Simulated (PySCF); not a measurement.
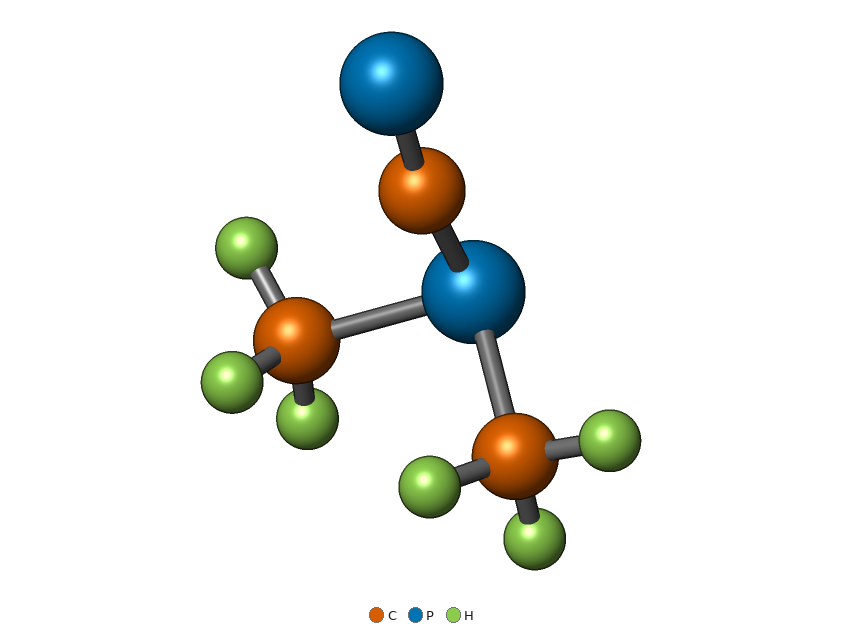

Source: calculation with PySCF.

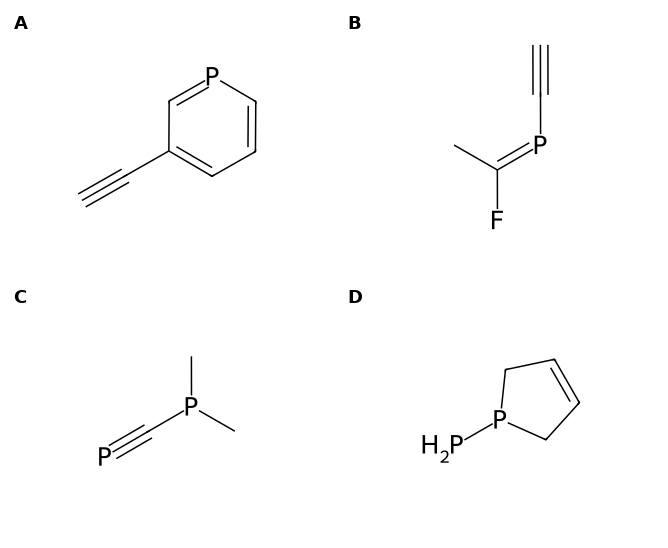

### Which structural formula matches the 3D model?

C, `CP(C)C#P`.

Time and hardware: 4 timed runs behind this (inputs of 10 to 14 atoms) took 47 to 88 s of wall time each, on one thread (processor not recorded).
